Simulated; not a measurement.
```xyz
12

C    -0.9877   -0.2923    0.4408
N     0.2941    0.0584   -0.1136
C     1.3507   -0.8231    0.3331
Si    0.7324    1.3328   -1.1930
O    -0.6832    2.1387   -1.4868
H    -1.7780    0.3714    0.0844
H    -0.9778   -0.2335    1.5365
H    -1.2720   -1.3160    0.1665
H     1.4613   -0.7938    1.4243
H     2.3020   -0.5195   -0.1128
H     1.1540   -1.8624    0.0419
H    -1.5187    1.8843   -1.0873
```

Geometry: PBE0-D4/def2-TZVP.

Method: RKS PBE0-D4/def2-TZVPP.

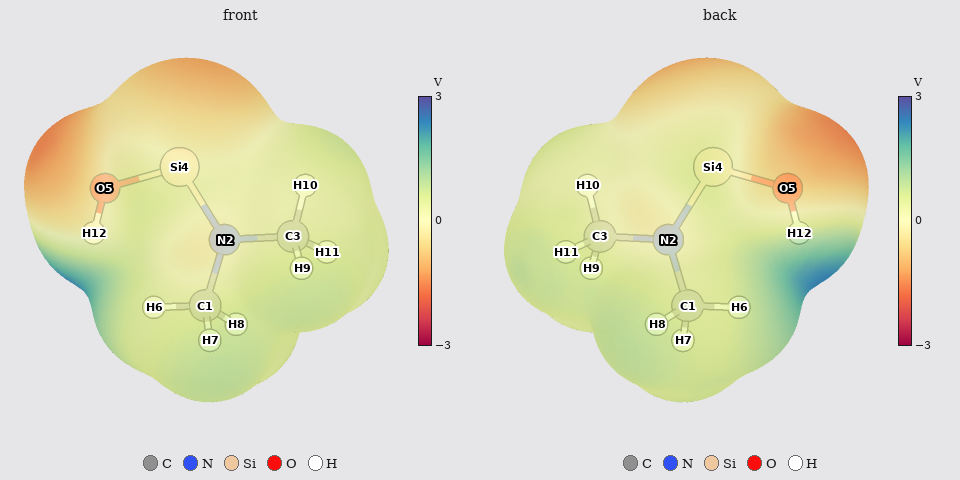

C₂H₇NOSi (SMILES CN(C)[Si]O). The electrostatic potential painted on the density surface at 0.002 e/bohr³, seen from the front and from behind; the colour scale runs from red (negative) to blue (positive).

> Where is the surface potential most negative and most positive?

The most negative region (about −1.5 V) lies over O5, the most positive (about +2.3 V) over H12. O5 is a likely acceptor of a hydrogen bond.

Timing: a run of the PBE0-D4/def2-TZVPP single point behind this (12 atoms in its input) took 1.6 s (wall time) on 4 threads of Intel Xeon 6975P-C. Command: `dft run in.yaml --threads 4 --pin off --events-out ev --progress --plain --max-ram 10444MiB`. The host was shared, and the program was a development build.
